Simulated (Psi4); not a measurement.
## Energy and gradient calculation, with input and output: GeHOF

GeHOF, computed with PBE0/cc-pVDZ, RKS (Psi4 1.11).

The geometry comes from this level: PBE0-D4/def2-TZVP.

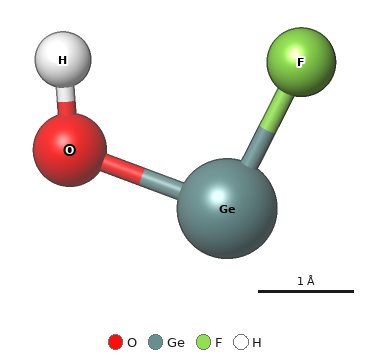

Figure 1. The structure (ball-and-stick view, seen at a tilt). Sticks mark near contacts.

The input (run.py)
```python
import numpy as np
from ase.calculators.psi4 import Psi4
from ase import Atoms

mol = Atoms(['O', 'Ge', 'F', 'H'], positions=[
    [-0.819700, 0.539200, -0.381100],
    [-0.389900, -0.693000, 0.815800],
    [1.336900, -0.758800, 0.447800],
    [-0.071800, 0.852400, -0.902700],
])
calc = Psi4(atoms=mol, method='pbe0', basis='cc-pVDZ', memory='1600MB', num_threads=1, charge=0, multiplicity=1, label='psi4-calc')
calc.psi4.set_options({'puream': True, 'e_convergence': 1e-09, 'd_convergence': 1e-08, 'scf_type': 'pk', 'dft_radial_points': 99, 'dft_spherical_points': 590})
mol.calc = calc

forces = mol.get_forces()
print(f'energy: {mol.get_potential_energy():.6f} eV')
print('forces / eV A^-1')
print(np.round(forces, 5))
```

Launched with:
```bash
python run.py
```

What the program printed
```
gradient() will perform analytic gradient computation.

   => Loading Basis Set <=

    Name: CC-PVDZ
    Role: ORBITAL
    Keyword: BASIS

         ---------------------------------------------------------
                                   SCF
                              RKS Reference
                        1 Threads,   1525 MiB Core
         ---------------------------------------------------------

  ==> Geometry <==

    Molecular point group: c1
    Full point group: C1

    Geometry (in Angstrom), charge = 0, multiplicity = 1:

       Center              X                  Y                   Z               Mass
    ------------   -----------------  -----------------  -----------------  -----------------
         O           -0.668626994219     1.050104757049    -0.943378487317    15.994914619570
         GE          -0.238826994219    -0.182095242951     0.253521512683    73.921177761000
         F            1.487973005781    -0.247895242951    -0.114478487317    18.998403162730
         H            0.079273005781     1.363304757049    -1.464978487317     1.007825032230

  Running in c1 symmetry.

  Rotational constants: A =      0.47511  B =      0.26980  C =      0.17208 [cm^-1]
  Rotational constants: A =  14243.35555  B =   8088.26802  C =   5158.78646 [MHz]
  Nuclear repulsion =  190.671197254104499

  Charge       = 0
  Multiplicity = 1
  Electrons    = 50
  Nalpha       = 25
  Nbeta        = 25

  ==> Algorithm <==

  SCF Algorithm Type is PK.
  DIIS enabled.
  MOM disabled.
  Fractional occupation disabled.
  Guess Type is SAD.
  Energy threshold   = 1.00e-09
  Density threshold  = 1.00e-08
  Integral threshold = 1.00e-12

  ==> Primary Basis <==

  Basis Set: CC-PVDZ
    Blend: CC-PVDZ
    Number of shells: 26
    Number of basis functions: 60
    Number of Cartesian functions: 64
    Spherical Harmonics?: true
    Max angular momentum: 2

  ==> DFT Potential <==

   => LibXC <=

    Version 7.1.2

   => Composite Functional: PBE0 <=

    PBE0 Hyb-GGA Exchange-Correlation Functional

    Deriv               =              1
    GGA                 =           TRUE
    Meta                =          FALSE

    Exchange Hybrid     =           TRUE
    MP2 Hybrid          =          FALSE

   => Exchange Functionals <=

    0.7500   Perdew, Burke & Ernzerhof

   => Exact (HF) Exchange <=

    0.2500               HF

   => Correlation Functionals <=

    1.0000   Perdew, Burke & Ernzerhof

   => LibXC Density Thresholds  <==

    XC_HYB_GGA_XC_PBEH:  1.00E-15

   => Molecular Quadrature <=

    Radial Scheme          =       TREUTLER
    Pruning Scheme         =           NONE
    Nuclear Scheme         =       TREUTLER

    Blocking Scheme        =         OCTREE
    BS radius alpha        =              1
    Pruning alpha          =              1
    Radial Points          =             99
    Spherical Points       =            590
    Total Points           =         223038
    Total Blocks           =           1682
    Max Points             =            256
    Max Functions          =             60
    Weights Tolerance      =       1.00E-15

  ==> Integral Setup <==

  Using in-core PK algorithm.
   Calculation information:
      Number of atoms:                   4
      Number of AO shells:              26
      Number of primitives:            139
      Number of atomic orbitals:        64
      Number of basis functions:        60

      Integral cutoff                 1.00e-12
      Number of threads:                 1

  Performing in-core PK
  Using 3350730 doubles for integral storage.
  We computed 61371 shell quartets total.
  Whereas there are 61776 unique shell quartets.

  ==> DiskJK: Disk-Based J/K Matrices <==

    J tasked:                  Yes
    K tasked:                  Yes
    wK tasked:                  No
    Memory [MiB]:              797
    Schwarz Cutoff:          1E-12

  Cached 100.0% of DFT collocation blocks in 0.338 [GiB].

  Minimum eigenvalue in the overlap matrix is 3.3602768735E-02.
  Reciprocal condition number of the overlap matrix is 9.1329021580E-03.
    Using symmetric orthogonalization.

  ==> Pre-Iterations <==

  SCF Guess: Superposition of Atomic Densities via on-the-fly atomic UHF (no occupation information).

   -------------------------
    Irrep   Nso     Nmo
   -------------------------
     A         60      60
   -------------------------
    Total      60      60
   -------------------------

  ==> Iterations <==

                        Total Energy        Delta E     RMS |[F,P]|

   @RKS iter SAD: -2248.20845855187099   -2.24821e+03   0.00000e+00
   @RKS iter   1: -2251.83816374864136   -3.62971e+00   1.66081e-02 ADIIS/DIIS
   @RKS iter   2: -2252.08654160225251   -2.48378e-01   1.20930e-02 ADIIS/DIIS
   @RKS iter   3: -2252.23698409837743   -1.50442e-01   4.90431e-03 ADIIS/DIIS
   @RKS iter   4: -2252.26888783878621   -3.19037e-02   1.00451e-03 ADIIS/DIIS
   @RKS iter   5: -2252.27022714773102   -1.33931e-03   1.78220e-04 ADIIS/DIIS
   @RKS iter   6: -2252.27025724744817   -3.00997e-05   8.12622e-05 DIIS
   @RKS iter   7: -2252.27026573280318   -8.48536e-06   7.10843e-06 DIIS
   @RKS iter   8: -2252.27026581352220   -8.07190e-08   9.11522e-07 DIIS
   @RKS iter   9: -2252.27026581505197   -1.52977e-09   1.48843e-07 DIIS
   @RKS iter  10: -2252.27026581508926   -3.72893e-11   1.22930e-08 DIIS
   @RKS iter  11: -2252.27026581508699    2.27374e-12   1.97321e-09 DIIS
  Energy and wave function converged.

  ==> Post-Iterations <==

   Electrons on quadrature grid:
      Ntotal   =   49.9999989336 ; deviation = -1.066e-06

    Orbital Energies [Eh]
    ---------------------

    Doubly Occupied:

       1A   -399.172978     2A    -49.988428     3A    -44.471270
       4A    -44.469809     5A    -44.468667     6A    -24.741385
       7A    -19.228376     8A     -6.338516     9A     -4.495296
      10A     -4.491746    11A     -4.486994    12A     -1.293536
      13A     -1.287312    14A     -1.284758    15A     -1.280714
      16A     -1.277606    17A     -1.157527    18A     -1.019186
      19A     -0.566562    20A     -0.485432    21A     -0.415815
      22A     -0.410124    23A     -0.365690    24A     -0.347733
      25A     -0.299994

    Virtual:

      26A     -0.067730    27A      0.022666    28A      0.056762
      29A      0.120875    30A      0.259716    31A      0.304536
      32A      0.350034    33A      0.363451    34A      0.433319
      35A      0.444610    36A      0.464045    37A      0.521401
      38A      0.632801    39A      0.711190    40A      1.004721
      41A      1.039887    42A      1.118331    43A      1.287159
      44A      1.296406    45A      1.323431    46A      1.348660
      47A      1.450684    48A      1.830714    49A      2.125226
      50A      2.193753    51A      2.651745    52A      2.802894
      53A      2.915611    54A      2.963195    55A      3.613038
      56A      3.614430    57A      3.634974    58A      3.638750
      59A      3.670374    60A      3.764509

    Final Occupation by Irrep:
              A
    DOCC [    25 ]
    NA   [    25 ]
    NB   [    25 ]

  @RKS Final Energy: -2252.27026581508699

   => Energetics <=

    Nuclear Repulsion Energy =            190.6711972541044986
    One-Electron Energy =               -3518.2228667745421262
    Two-Electron Energy =                1149.3427960033270665
    DFT Exchange-Correlation Energy =     -74.0613922979762407
    Empirical Dispersion Energy =           0.0000000000000000
    VV10 Nonlocal Energy =                  0.0000000000000000
    Total Energy =                      -2252.2702658150874413

Computation Completed

Properties will be evaluated at   0.000000,   0.000000,   0.000000 [a0]

Properties computed using the SCF density matrix

 Multipole Moments:

 ------------------------------------------------------------------------------------
     Multipole            Electronic (a.u.)      Nuclear  (a.u.)        Total (a.u.)
 ------------------------------------------------------------------------------------

 L = 1.  Multiply by 2.5417464519 to convert [e a0] to [Debye]
 Dipole X            :         -1.0839124            0.9062187           -0.1776937
 Dipole Y            :         -3.2118927            3.2239443            0.0120516
 Dipole Z            :          3.6786690           -3.6464616            0.0322074
 Magnitude           :                                                    0.1809906

 ------------------------------------------------------------------------------------

	total time  =         14 seconds =       0.23 minutes

         ------------------------------------------------------------
                                   SCF GRAD
         ------------------------------------------------------------

  ==> Geometry <==

    Molecular point group: c1
    Full point group: C1

    Geometry (in Angstrom), charge = 0, multiplicity = 1:

       Center              X                  Y                   Z               Mass
    ------------   -----------------  -----------------  -----------------  -----------------
         O           -0.668626994219     1.050104757049    -0.943378487317    15.994914619570
         GE          -0.238826994219    -0.182095242951     0.253521512683    73.921177761000
         F            1.487973005781    -0.247895242951    -0.114478487317    18.998403162730
         H            0.079273005781     1.363304757049    -1.464978487317     1.007825032230

  Nuclear repulsion =  190.671197254104499

  ==> Basis Set <==

  Basis Set: CC-PVDZ
    Blend: CC-PVDZ
    Number of shells: 26
    Number of basis functions: 60
    Number of Cartesian functions: 64
    Spherical Harmonics?: true
    Max angular momentum: 2

  ==> DirectJKGrad: Integral-Direct SCF Gradients <==

    Gradient:                    1
    J tasked:                  Yes
    K tasked:                  Yes
    wK tasked:                  No
    Integrals threads:           1
    Schwarz Cutoff:          1E-12

  ==> DFT Potential <==

   => LibXC <=

    Version 7.1.2

   => Composite Functional: PBE0 <=

    PBE0 Hyb-GGA Exchange-Correlation Functional

    Deriv               =              1
    GGA                 =           TRUE
    Meta                =          FALSE

    Exchange Hybrid     =           TRUE
    MP2 Hybrid          =          FALSE

   => Exchange Functionals <=

    0.7500   Perdew, Burke & Ernzerhof

   => Exact (HF) Exchange <=

    0.2500               HF

   => Correlation Functionals <=

    1.0000   Perdew, Burke & Ernzerhof

   => LibXC Density Thresholds  <==

    XC_HYB_GGA_XC_PBEH:  1.00E-15

   => Molecular Quadrature <=

    Radial Scheme          =       TREUTLER
    Pruning Scheme         =           NONE
    Nuclear Scheme         =       TREUTLER

    Blocking Scheme        =         OCTREE
    BS radius alpha        =              1
    Pruning alpha          =              1
    Radial Points          =             99
    Spherical Points       =            590
    Total Points           =         223038
    Total Blocks           =           1682
    Max Points             =            256
    Max Functions          =             60
    Weights Tolerance      =       1.00E-15

  -Total Gradient:
     Atom            X                  Y                   Z
    ------   -----------------  -----------------  -----------------
       1        0.007213465380    -0.004111505830     0.002530128595
       2        0.005150221366     0.005571078932    -0.007210854030
       3       -0.007393450375     0.000171448428     0.001693293784
       4       -0.005061819829    -0.001604879758     0.002982936609

	total time  =         21 seconds =       0.35 minutes
```

Standard output
```
energy: -61287.395634 eV
forces / eV A^-1
[[-0.37093  0.21142 -0.1301 ]
 [-0.26484 -0.28648  0.3708 ]
 [ 0.38019 -0.00882 -0.08707]
 [ 0.26029  0.08253 -0.15339]]
```

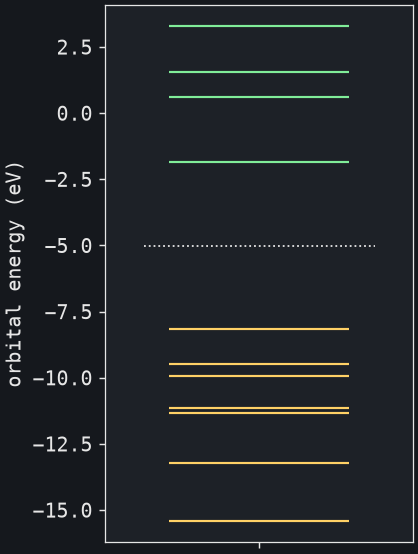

Figure 2. Orbital energies near the frontier; the dotted line parts filled from empty levels, and levels within 0.02 eV of each other stand side by side. Highest filled −8.16 eV, lowest empty −1.84 eV, 6.32 eV apart.

Summary

- outcome: converged
- total energy: −2252.270266 hartree
- basis functions: 60
- largest force: 0.538 eV/Å
- HOMO: −8.16 eV
- LUMO: −1.84 eV
- dipole moment: 0.46 D
- hardware: 1 thread of Intel Xeon (Sapphire Rapids), 16 GiB of memory available, shared host
- wall time: 38 s
- peak memory: 0.82 GiB
